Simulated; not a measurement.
# YbGaSn3: what a guessed cell relaxes into

Aim: relax a trial structure of YbGaSn3 and see where it ends.

Computed with an electronic-structure code (DFT PBE, scalar-relativistic, plane waves, PAW, unless a step's input says otherwise).

2 further runs of the same task are left out: 1 that didn't finish, 1 set aside as unsound or not needed.

## (1) The system as given

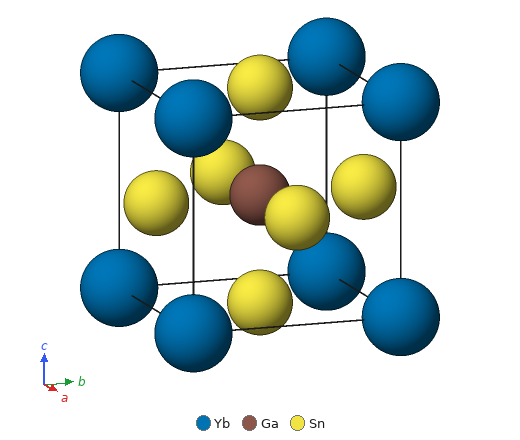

Start, viewed slightly off an axis; ytterbium blue, gallium brown, tin yellow. Atoms on the faces are drawn again on the opposite ones.

Structure file:

```
Yb Ga Sn
1.0
     5.13143    0.00000    0.00000
     0.00000    5.13143    0.00000
     0.00000    0.00000    5.13143
Yb Ga Sn
1 1 3
Direct
  0.00000 0.00000 0.00000
  0.50000 0.50000 0.50000
  0.00000 0.50000 0.50000
  0.50000 0.00000 0.50000
  0.50000 0.50000 0.00000
```

The cell is invented: species swapped into a database cell of Sc3InB (Pm-3m, No. 221), with Sn on the Sc sites, Yb on the In sites and Ga on the B sites. Lengths come from tabulated atomic sizes and are only a guess.

## (2) Probe: one point on a coarse mesh

The input, input.yaml:

```yaml
crystal:
  lattice:
    - [5.13143358, 0.0, 0.0]
    - [0.0, 5.13143358, 0.0]
    - [0.0, 0.0, 5.13143358]
  atoms:
    - { symbol: Yb, position: [0.0, 0.0, 0.0] }
    - { symbol: Ga, position: [0.5, 0.5, 0.5] }
    - { symbol: Sn, position: [0.0, 0.5, 0.5] }
    - { symbol: Sn, position: [0.5, 0.0, 0.5] }
    - { symbol: Sn, position: [0.5, 0.5, 0.0] }
basis:
  ecutwfc: 420
kpoints:
  mp_grid: { grid: [4, 4, 4] }
hamiltonian:
  xc: pbe
scf:
  occupations: { method: gaussian, width: 0.1 }
  lower_state_search: "off"
output:
  forces: true
  stress: true
  eigenvalues: true
```

The run is started by

```console
dft run input.yaml --threads 1 --pin off --max-ram 2048MiB --backend cpu --events-out ev --progress --plain --runs-dir out
```

Standard output, shortened:

```text
Warning: RAYON_NUM_THREADS=1 ignored (pool sized by the plan → 1); use --threads N
[...]
Pseudopotentials: kind: paw
Pseudopotential: Yb, paw, valence charge 24, recommended cutoff 420 eV (normal), Yb.paw
Pseudopotential: Ga, paw, valence charge 13, recommended cutoff 420 eV (normal), Ga.paw
Pseudopotential: Sn, paw, valence charge 14, recommended cutoff 420 eV (normal), Sn.paw
Functional definition: PBE
[...]
Crystal: 5 atoms, lattice volume = 135.119 Å³
Basis set: ecut = 420 eV, 2601 PW (Γ), exchange–correlation on 72×72×72 points (8 copies of the dense FFT grid, shifted against one another)
Bands: 48, of which v1, the nominal top of the filled ones, is band 40 counted from 1 (39 counted from 0)
[...]
SCF converged after 8 iterations
Free energy (F): -35649.359765 eV
[...]
E sigma→0 (E₀):  -35649.346998 eV
Entropy (-TS):   -0.025532 eV (-5.106 meV/atom)
Fermi energy:    10.711690 eV
[...]
--- Forces (eV/Å), atoms counted from 1 ---
  atom   1  Yb    -0.00000000    -0.00000000    -0.00000000
  atom   2  Ga    -0.00000000    -0.00000000    -0.00000000
  atom   3  Sn     0.00000000    -0.00000000     0.00000000
  atom   4  Sn     0.00000000    -0.00000000     0.00000000
  atom   5  Sn     0.00000000    -0.00000000    -0.00000000
[...]
--- Stress (GPa, compression-positive) ---
        7.220482      -0.000000       0.000000
       -0.000000       7.220482       0.000000
        0.000000      -0.000000       7.220482
  P = ⅓ Tr σ = 7.2205 GPa (72.205 kbar)
--- Band table (eV; the first three rows and the last of 10) ---
[...]
```

Run time: 5.3 s. Hardware: 1 thread of Arm Neoverse V1, shared host; peak memory 0.41 GiB.

The probe gives pressure 7.2 GPa, largest force 0.00 eV/Å, gap on this mesh none (metal). A cheap, loose relaxation comes first.

## (3) Coarse relaxation

Edit input.yaml of step 2 so:

```diff
@@ -24 +24,6 @@
   eigenvalues: true
+relax:
+  adjacent_minimum: "off"
+  f_tol: 0.04
+  max_steps: 70
+  cell: { stress_tol: 0.4 }
```

The run is started by

```console
dft run input.yaml --threads 1 --pin off --max-ram 2048MiB --backend cpu --events-out ev --progress --plain --runs-dir out
```

Standard output:

```text
Warning: RAYON_NUM_THREADS=1 ignored (pool sized by the plan → 1); use --threads N
Engine: dft, aarch64-unknown-linux-gnu
Pseudopotentials: kind: paw
Pseudopotential: Yb, paw, valence charge 24, recommended cutoff 420 eV (normal), Yb.paw
Pseudopotential: Ga, paw, valence charge 13, recommended cutoff 420 eV (normal), Ga.paw
Pseudopotential: Sn, paw, valence charge 14, recommended cutoff 420 eV (normal), Sn.paw
Functional definition: PBE
  parameter kappa = 0.804
  parameter beta = 0.06672455060314922
  exchange = pbe_x(kappa = kappa, mu = beta*pi^2/3)
  correlation = pbe_c(beta = beta)
Crystal: 5 atoms, lattice volume = 135.119 Å³
Basis set: ecut = 420 eV, 2601 PW (Γ), exchange–correlation on 72×72×72 points (8 copies of the dense FFT grid, shifted against one another)
Bands: 48, of which v1, the nominal top of the filled ones, is band 40 counted from 1 (39 counted from 0)
Symmetry: 48 space group operations
Space group: Pm-3m (ITA 221), of the structure as read, at distance tolerance 5.1e-5 Å
k-points: 10 of 64
Non-local potential: Yb, projectors of the file, l = 0: 3, l = 1: 2, l = 2: 2, l = 3: 3
Non-local potential: Ga, projectors of the file, l = 0: 2, l = 1: 2, l = 2: 3, l = 3: 1
Non-local potential: Sn, projectors of the file, l = 0: 2, l = 1: 2, l = 2: 2, l = 3: 2
PAW form: soft (Blöchl's): semilocal exchange-correlation on the pseudo side does not see the compensation charge
PAW one-centre angular grid: Yb, 590 points (default); XC on 64 Gauss nodes
PAW one-centre angular grid: Ga, 590 points (default); XC on 64 Gauss nodes
PAW one-centre angular grid: Sn, 590 points (default); XC on 64 Gauss nodes
Initial density: superposition of atomic densities (neutral atoms: chi_scale 0, normalization atom), corrected by the library's trained network
Initial wavefunctions: pseudopotential atomic-orbital guess
Functional: x = pbe(κ = 0.804, μ = 0.2195149727645171), c = pbe(β = 0.06672455060314922)
SCF iter   1: F=—  HF=-35649.372273 eV  |F-HF|=—  |Δ(HF+E_count)|=         —  Δρ=6.42e-3  dr2=7.72e-2  ethr=1.77e-3  ⟨swp⟩=8.3  Hψ=2001  notcnv=0
preconditioner: auto → Kerker (q_TF=auto, 2.495 Å⁻¹)  [metal: Δε(μ)=0.099 eV  Ē_g=15.814 eV  σ=0.100 eV  W_gap=0.50  n_scr=32 (ndim 8)  ℏωp=28.0 eV  f_vac=0.000  D(μ)=5.63/eV (n_scr^D=56)]
SCF iter   2: F=—  HF=-35649.363700 eV  |F-HF|=—  |Δ(HF+E_count)|=   8.57e-3  Δρ=3.74e-3  dr2=3.06e-2  ethr=9.77e-5  ⟨swp⟩=2.0  Hψ=767  notcnv=0  defer=1
preconditioner: auto → Resta (q_TF=auto, 2.495 Å⁻¹)  ε∞=4.1  [insulator: Δε(μ)=0.110 eV  Ē_g=15.810 eV  σ=0.100 eV  W_gap=0.54  n_scr=32 (ndim 8)  ℏωp=28.0 eV  f_vac=0.000  D(μ)=5.39/eV (n_scr^D=32)  ε∞_Penn≈4.1]
SCF iter   3: F=—  HF=-35649.359759 eV  |F-HF|=—  |Δ(HF+E_count)|=   3.94e-3  Δρ=5.67e-4  dr2=6.92e-4  ethr=3.88e-5  ⟨swp⟩=1.9  Hψ=521  notcnv=0  defer=1
SCF iter   4: F=—  HF=-35649.359785 eV  |F-HF|=—  |Δ(HF+E_count)|=   2.62e-5  Δρ=2.34e-4  dr2=7.77e-5  ethr=8.75e-7  ⟨swp⟩=2.4  Hψ=819  notcnv=0  defer=1
SCF iter   5: F=—  HF=-35649.359772 eV  |F-HF|=—  |Δ(HF+E_count)|=   1.26e-5  Δρ=9.19e-5  dr2=1.40e-5  ethr=9.83e-8  ⟨swp⟩=2.0  Hψ=715  notcnv=0  defer=1
SCF iter   6: F=—  HF=-35649.359765 eV  |F-HF|=—  |Δ(HF+E_count)|=   7.18e-6  Δρ=3.97e-5  dr2=2.35e-6  ethr=1.77e-8  ⟨swp⟩=2.1  Hψ=718  notcnv=0  defer=1
SCF iter   7: F=—  HF=-35649.359765 eV  |F-HF|=—  |Δ(HF+E_count)|=   2.89e-7  Δρ=1.26e-5  dr2=2.85e-7  ethr=2.97e-9  ⟨swp⟩=2.0  Hψ=852  notcnv=0  defer=1
SCF iter   8: F=-35649.359765 eV  HF=-35649.359765 eV  |F-HF|=2.13e-8  |Δ(HF+E_count)|=   6.26e-8  Δρ=4.27e-6  dr2=2.88e-8  ethr=1.27e-10  ⟨swp⟩=11.0  Hψ=2647  notcnv=0
SCF 1 converged in 8 iterations: F = -35649.359765 eV  dr2 = 2.88e-8
relax step   1: F+E_penalty+E_count = -35649.35976459 eV  Δ(F+E_penalty+E_count) = +0.000e0 eV  max|allowed force component| = 4.780e-29 eV/Å  Δτ_max = 0.0000 Å  P = +7.220 GPa  Ω = 135.119 Å³  (8 SCF iters, dr2 threshold 1.00e-7 eV, accepted)
Crystal: 5 atoms, lattice volume = 155.859 Å³
Basis set: ecut = 420 eV, 2969 PW (Γ), exchange–correlation on 72×72×72 points (8 copies of the dense FFT grid, shifted against one another)
Initial density: handed on by an earlier stage of this run
Initial wavefunctions: those handed on with the density
iter 1 solved again at ethr=9.26e-5 eV; its pass at ethr=3.10e-3 eV (dr2=7.32e-2 eV) is discarded
SCF iter   1: F=—  HF=-35649.810433 eV  |F-HF|=—  |Δ(HF+E_count)|=         —  Δρ=8.20e-3  dr2=7.20e-2  ethr=9.26e-5  ⟨swp⟩=2.0  Hψ=3573  notcnv=0
preconditioner: auto → Kerker (q_TF=auto, 2.436 Å⁻¹)  [metal: Δε(μ)=0.041 eV  Ē_g=15.536 eV  σ=0.100 eV  W_gap=0.23  n_scr=32 (ndim 8)  ℏωp=26.1 eV  f_vac=0.000  D(μ)=5.12/eV (n_scr^D=32)]
SCF iter   2: F=—  HF=-35649.799820 eV  |F-HF|=—  |Δ(HF+E_count)|=   1.06e-2  Δρ=2.69e-3  dr2=8.10e-3  ethr=9.11e-5  ⟨swp⟩=2.2  Hψ=644  notcnv=0
SCF iter   3: F=—  HF=-35649.800042 eV  |F-HF|=—  |Δ(HF+E_count)|=   2.22e-4  Δρ=8.85e-4  dr2=1.39e-3  ethr=1.03e-5  ⟨swp⟩=2.2  Hψ=896  notcnv=0
SCF iter   4: F=—  HF=-35649.799787 eV  |F-HF|=—  |Δ(HF+E_count)|=   2.55e-4  Δρ=5.12e-4  dr2=4.63e-4  ethr=1.76e-6  ⟨swp⟩=2.2  Hψ=879  notcnv=0
SCF iter   5: F=—  HF=-35649.799724 eV  |F-HF|=—  |Δ(HF+E_count)|=   6.22e-5  Δρ=1.64e-4  dr2=5.13e-5  ethr=5.86e-7  ⟨swp⟩=2.4  Hψ=848  notcnv=0
SCF iter   6: F=—  HF=-35649.799724 eV  |F-HF|=—  |Δ(HF+E_count)|=   8.60e-7  Δρ=1.27e-4  dr2=2.41e-5  ethr=6.49e-8  ⟨swp⟩=2.7  Hψ=937  notcnv=0
SCF iter   7: F=—  HF=-35649.799718 eV  |F-HF|=—  |Δ(HF+E_count)|=   5.49e-6  Δρ=6.94e-5  dr2=8.33e-6  ethr=3.05e-8  ⟨swp⟩=2.0  Hψ=589  notcnv=0
SCF iter   8: F=—  HF=-35649.799718 eV  |F-HF|=—  |Δ(HF+E_count)|=   2.91e-7  Δρ=6.54e-5  dr2=5.88e-6  ethr=1.05e-8  ⟨swp⟩=2.3  Hψ=915  notcnv=0
SCF iter   9: F=—  HF=-35649.799718 eV  |F-HF|=—  |Δ(HF+E_count)|=   3.53e-7  Δρ=3.24e-5  dr2=1.42e-6  ethr=7.45e-9  ⟨swp⟩=1.7  Hψ=649  notcnv=0
SCF iter  10: F=-35649.799718 eV  HF=-35649.799718 eV  |F-HF|=3.59e-8  |Δ(HF+E_count)|=   2.05e-7  Δρ=2.95e-6  dr2=1.53e-8  ethr=6.33e-10  ⟨swp⟩=8.5  Hψ=2650  notcnv=0
SCF 2 converged in 10 iterations: F = -35649.799718 eV  dr2 = 1.53e-8
relax step   2: F+E_penalty+E_count = -35649.79971772 eV  Δ(F+E_penalty+E_count) = -4.400e-1 eV  max|allowed force component| = 5.538e-29 eV/Å  Δτ_max = 0.0000 Å  P = +0.506 GPa  Ω = 155.859 Å³  energy of the carried Pulay correction = -5.845e-3 eV  (10 SCF iters, dr2 threshold 5.00e-7 eV, accepted)
Crystal: 5 atoms, lattice volume = 157.682 Å³
Basis set: ecut = 420 eV, 3071 PW (Γ), exchange–correlation on 72×72×72 points (8 copies of the dense FFT grid, shifted against one another)
iter 1 solved again at ethr=7.35e-7 eV; its pass at ethr=3.10e-3 eV (dr2=5.80e-4 eV) is discarded
SCF iter   1: F=—  HF=-35649.802823 eV  |F-HF|=—  |Δ(HF+E_count)|=         —  Δρ=6.04e-4  dr2=4.48e-4  ethr=7.35e-7  ⟨swp⟩=4.0  Hψ=2969  notcnv=0
preconditioner: auto → Kerker (q_TF=auto, 2.431 Å⁻¹)  [metal: Δε(μ)=0.068 eV  Ē_g=15.435 eV  σ=0.100 eV  W_gap=0.37  n_scr=32 (ndim 8)  ℏωp=25.9 eV  f_vac=0.000  D(μ)=4.84/eV (n_scr^D=32)]
SCF iter   2: F=—  HF=-35649.802729 eV  |F-HF|=—  |Δ(HF+E_count)|=   9.38e-5  Δρ=2.89e-4  dr2=1.11e-4  ethr=5.67e-7  ⟨swp⟩=2.0  Hψ=553  notcnv=0
SCF iter   3: F=—  HF=-35649.802730 eV  |F-HF|=—  |Δ(HF+E_count)|=   9.88e-7  Δρ=5.65e-5  dr2=1.13e-5  ethr=1.41e-7  ⟨swp⟩=2.8  Hψ=950  notcnv=0
SCF iter   4: F=—  HF=-35649.802728 eV  |F-HF|=—  |Δ(HF+E_count)|=   1.76e-6  Δρ=3.47e-5  dr2=4.16e-6  ethr=1.43e-8  ⟨swp⟩=3.2  Hψ=1183  notcnv=0
SCF iter   5: F=—  HF=-35649.802728 eV  |F-HF|=—  |Δ(HF+E_count)|=   2.45e-7  Δρ=1.94e-5  dr2=9.95e-7  ethr=5.27e-9  ⟨swp⟩=2.2  Hψ=743  notcnv=0
SCF iter   6: F=-35649.802727 eV  HF=-35649.802728 eV  |F-HF|=4.44e-7  |Δ(HF+E_count)|=   2.17e-7  Δρ=1.70e-5  dr2=4.25e-7  ethr=6.33e-10  ⟨swp⟩=9.1  Hψ=2687  notcnv=0
SCF 3 converged in 6 iterations: F = -35649.802727 eV  dr2 = 4.25e-7
relax step   3: F+E_penalty+E_count = -35649.80272733 eV  Δ(F+E_penalty+E_count) = -3.010e-3 eV  max|allowed force component| = 1.799e-29 eV/Å  Δτ_max = 0.0000 Å  P = +0.109 GPa  Ω = 157.682 Å³  energy of the carried Pulay correction = -6.319e-3 eV  (6 SCF iters, dr2 threshold 5.00e-7 eV, accepted)
Basis set: ecut = 420 eV, 3071 PW (Γ), exchange–correlation on 80×80×80 points (8 copies of the dense FFT grid, shifted against one another)
Initial wavefunctions: pseudopotential atomic-orbital guess (no wavefunctions were taken with the density)
iter 1 solved again at ethr=2.85e-7 eV; its pass at ethr=3.10e-3 eV (dr2=2.25e-4 eV) is discarded
SCF iter   1: F=—  HF=-35649.804697 eV  |F-HF|=—  |Δ(HF+E_count)|=         —  Δρ=6.60e-4  dr2=2.35e-5  ethr=2.85e-7  ⟨swp⟩=4.0  Hψ=3431  notcnv=0
preconditioner: auto → Kerker (q_TF=auto, 2.431 Å⁻¹)  [metal: Δε(μ)=0.067 eV  Ē_g=15.431 eV  σ=0.100 eV  W_gap=0.36  n_scr=32 (ndim 8)  ℏωp=25.9 eV  f_vac=0.000  D(μ)=4.84/eV (n_scr^D=32)]
SCF iter   2: F=—  HF=-35649.807899 eV  |F-HF|=—  |Δ(HF+E_count)|=   3.20e-3  Δρ=3.40e-4  dr2=1.16e-5  ethr=2.98e-8  ⟨swp⟩=2.0  Hψ=836  notcnv=0
SCF iter   3: F=—  HF=-35649.809002 eV  |F-HF|=—  |Δ(HF+E_count)|=   1.10e-3  Δρ=3.53e-5  dr2=2.47e-6  ethr=1.47e-8  ⟨swp⟩=2.0  Hψ=877  notcnv=0
SCF iter   4: F=—  HF=-35649.809001 eV  |F-HF|=—  |Δ(HF+E_count)|=   1.57e-6  Δρ=1.89e-5  dr2=2.89e-7  ethr=3.13e-9  ⟨swp⟩=2.0  Hψ=770  notcnv=0
SCF iter   5: F=—  HF=-35649.809000 eV  |F-HF|=—  |Δ(HF+E_count)|=   5.88e-7  Δρ=1.50e-5  dr2=3.55e-8  ethr=3.66e-10  ⟨swp⟩=2.0  Hψ=848  notcnv=0
SCF iter   6: F=—  HF=-35649.809002 eV  |F-HF|=—  |Δ(HF+E_count)|=   1.75e-6  Δρ=3.43e-6  dr2=5.28e-9  ethr=4.50e-11  ⟨swp⟩=2.0  Hψ=836  notcnv=0
SCF iter   7: F=-35649.809002 eV  HF=-35649.809002 eV  |F-HF|=1.38e-10  |Δ(HF+E_count)|=   9.22e-8  Δρ=4.41e-7  dr2=5.93e-10  ethr=4.05e-12  ⟨swp⟩=6.4  Hψ=2211  notcnv=0
SCF 4 converged in 7 iterations: F = -35649.809002 eV  dr2 = 5.93e-10
relax step   4: F+E_penalty+E_count = -35649.80900210 eV  Δ(F+E_penalty+E_count) = -6.275e-3 eV  max|allowed force component| = 2.540e-29 eV/Å  Δτ_max = 0.0000 Å  P = +0.111 GPa  Ω = 157.682 Å³  stress off target by 1.11e-1 GPa  SCF on the basis re-selected at this cell (its energy is not comparable with the rows above)  (7 SCF iters)
basis re-selected at this cell: Δ(F+E_penalty+E_count) = -6.275e-3 eV, ΔP = +0.002 GPa vs the last step (what re-selecting the basis moved, of the pressure what is left beyond the Pulay correction that the steps carried, after the strain that the cell walked since its last selection, with what the two solves' SCF thresholds leave and, on support functions, any second-order correction that the steps lacked; it is no measure of the basis error at this ecutwfc). The dense FFT grid was sized anew with the basis: this SCF ran on 40×40×40 points, the steps before it on 36×36×36, so part of this shift can come from that change (see relax.cell in the input reference). This SCF's stress stands 1.11e-1 GPa from its target on what of the cell is left free (relax.cell.stress_tol is 4.00e-1 GPa) and its largest allowed force component is 2.54e-29 eV/Å (relax.f_tol is 4.00e-2 eV/Å): within both
SCF converged after 7 iterations
Free energy (F): -35649.809002 eV
Harris-Foulkes:  -35649.809002 eV  (|F-HF|=1.38e-10)
Internal energy: -35649.784829 eV  (E = F + TS)
E sigma→0 (E₀):  -35649.796915 eV
Entropy (-TS):   -0.024174 eV (-4.835 meV/atom)
Fermi energy:    8.719894 eV
--- Per-component energies (eV) ---
  E_band       = -427.690362
  E_kinetic    = 1020.841467
  E_local      = -11773.035223  (includes V_loc(G=0)·N_el)
  E_nonlocal   = 882.664786
  E_hartree    = 5670.300088
  E_xc         = -1378.084998
  E_vxc        = -546.085184  (∫ρ·V_xc dr)
  E_paw        = -21747.596674  (= ΣΔE_a)
  E_vpaw       = -1352.674486  (= ΣTr[D̂ρ^β])
  E_aug_tail   = -0.000123  (compensation charges beyond the density's cutoff)
  E_ewald      = -8324.874152
  E_smearing   = -0.024174  (= −TS)
  E_closure    = -0.000000  (closes the sum)
  Σ components = -35649.809002   (vs F -35649.809002, Δ=0.00e0)
--- Forces (eV/Å), atoms counted from 1 ---
  atom   1  Yb     0.00000000     0.00000000     0.00000000
  atom   2  Ga    -0.00000000    -0.00000000     0.00000000
  atom   3  Sn    -0.00000000    -0.00000000     0.00000000
  atom   4  Sn     0.00000000     0.00000000     0.00000000
  atom   5  Sn    -0.00000000     0.00000000     0.00000000
  max |Σ_I F_I| component: 3.79e-29 eV/Å
--- Stress (GPa, compression-positive) ---
        0.111313      -0.000000       0.000000
       -0.000000       0.111313      -0.000000
        0.000000      -0.000000       0.111313
  P = ⅓ Tr σ = 0.1113 GPa (1.113 kbar)
--- Band table (eV; the first three rows and the last of 10) ---
  k-point 0: bands = ["-43.1757", "-15.5751", "-15.5751", "-15.5751", "-12.7236", "-12.6681", "-12.6681", "-12.6531", "-12.6531", "-12.6531", "-12.6104", "-12.6104", "-12.6058", "-12.6058", "-12.6058", "-12.5781", "-12.5781", "-12.5781", "-12.5749", "-6.3958", "-6.3958", "-6.3334", "-6.3334", "-6.3334", "-1.4485", "3.0277", "3.0277", "5.1274", "5.1274", "5.1274", "5.9484", "8.2637", "8.2637", "8.2637", "8.2957", "8.3200", "8.3200", "8.3200", "10.0375", "10.0375", "10.0375", "10.2054", "10.2054", "10.2054", "10.9719", "10.9719", "11.1700", "11.1700"]
  k-point 1: bands = ["-43.1757", "-15.5765", "-15.5752", "-15.5752", "-12.7145", "-12.6695", "-12.6680", "-12.6522", "-12.6422", "-12.6422", "-12.6101", "-12.6067", "-12.6058", "-12.6056", "-12.6056", "-12.5886", "-12.5886", "-12.5792", "-12.5781", "-6.4029", "-6.3958", "-6.3363", "-6.3363", "-6.3334", "-1.2083", "1.8977", "3.1028", "5.1760", "5.3001", "5.3001", "7.8703", "8.2509", "8.2516", "8.2516", "8.2944", "8.3154", "8.3154", "8.3334", "8.6707", "8.7625", "9.0719", "9.0719", "9.9314", "9.9314", "11.2953", "11.3775", "12.4445", "12.4445"]
  k-point 2: bands = ["-43.1757", "-15.5778", "-15.5754", "-15.5754", "-12.7045", "-12.6719", "-12.6679", "-12.6513", "-12.6185", "-12.6185", "-12.6138", "-12.6138", "-12.6097", "-12.6076", "-12.6034", "-12.6034", "-12.5985", "-12.5862", "-12.5781", "-6.4099", "-6.3958", "-6.3391", "-6.3391", "-6.3334", "-0.8406", "0.9716", "3.1845", "5.5135", "5.5135", "5.5273", "7.4758", "8.0613", "8.1424", "8.1424", "8.2931", "8.3057", "8.3126", "8.3126", "8.3171", "8.5456", "8.5456", "9.7218", "9.7218", "10.9821", "11.4472", "11.8056", "12.6381", "13.3394"]
  k-point 9: bands = ["-43.1757", "-15.5769", "-15.5769", "-15.5769", "-12.6786", "-12.6786", "-12.6786", "-12.6241", "-12.6241", "-12.6241", "-12.6224", "-12.6158", "-12.6158", "-12.6158", "-12.6006", "-12.6006", "-12.5785", "-12.5785", "-12.5785", "-6.4167", "-6.4167", "-6.3453", "-6.3453", "-6.3453", "0.8437", "1.4437", "1.4437", "1.4437", "6.1358", "6.1358", "6.1358", "8.2950", "8.2977", "8.2977", "8.2977", "8.3122", "8.3122", "8.3122", "8.5433", "11.4468", "11.4468", "11.9351", "11.9351", "11.9351", "12.2832", "12.2832", "12.4003", "12.4003"]
--- Relaxed structure (3 steps of the walk, 3 accepted, 1 SCFs on fresh bases) ---
  F+E_penalty+E_count = -35649.80900210 eV   max|allowed force component| = 2.540e-29 eV/Å   (the final SCF, on the basis selected at the relaxed cell)
  cell:  # Å, volume = 157.6822 Å³
    - [5.402493431426621, -1.4765462906968809e-33, 5.135813185032629e-34]
    - [-1.4765462906968809e-33, 5.402493431426623, -5.135813185032629e-34]
    - [5.135813185032629e-34, -5.135813185032629e-34, 5.402493431426621]
  atoms:
    - { symbol: Yb, position: [-3.0885713036975254e-36, -1.1728751781282437e-37, 2.8344483481180962e-36] }
    - { symbol: Ga, position: [0.5, 0.5000000000000001, 0.5] }
    - { symbol: Sn, position: [2.0368932267019932e-35, 0.5000000000000001, 0.5] }
    - { symbol: Sn, position: [0.5, -4.0268714464537245e-36, 0.5] }
    - { symbol: Sn, position: [0.5, 0.5000000000000001, -4.886979910753538e-37] }
```

Run time: 26 s. Hardware: 1 thread of Arm Neoverse V1, shared host; peak memory 0.45 GiB.

Step by step:

| step | E - E(step 1) (eV/cell) | largest force component (eV/Å) | pressure (GPa) | volume (Å³) |
| --- | --- | --- | --- | --- |
| 1 | 0.0000 | 0.0000 | 7.22 | 135.12 |
| 2 | -0.4400 | 0.0000 | 0.51 | 155.86 |
| 3 | -0.4430 | 0.0000 | 0.11 | 157.68 |
| 4 | -0.4492 | 0.0000 | 0.11 | 157.68 |

Step 1 is the start. Step 4 repeats the geometry before it on a plane-wave basis chosen anew for that cell, so its energy need not be comparable with the rows above.

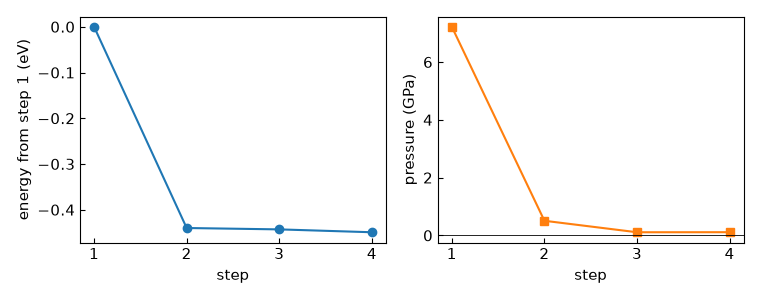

Energy and pressure along the relaxation.

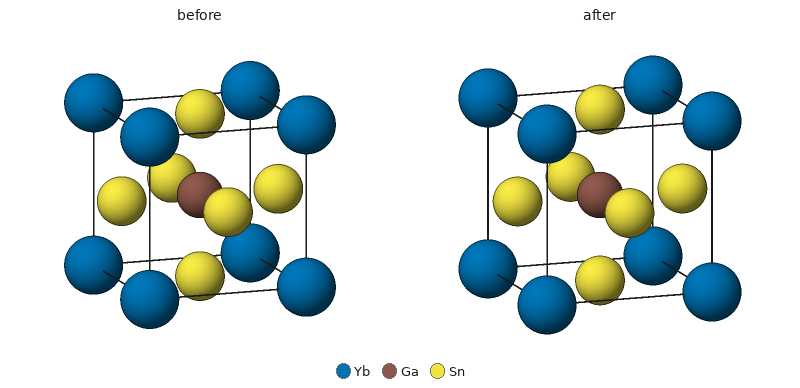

Before and after, at one scale.

|  | before | after | change |
| --- | --- | --- | --- |
| a (Å) | 5.131 | 5.402 | +5.3 % |
| b (Å) | 5.131 | 5.402 | +5.3 % |
| c (Å) | 5.131 | 5.402 | +5.3 % |
| volume (Å³/atom) | 27.02 | 31.54 | +16.7 % |
| shortest distance (Å) | 2.566 | 2.701 | +5.3 % |
| space group (0.01 Å) | Pm-3m | Pm-3m | same |

The run keeps the 48 symmetry operations of the start, so it could not have lowered the symmetry.

(Continued in part 2 of 2.)
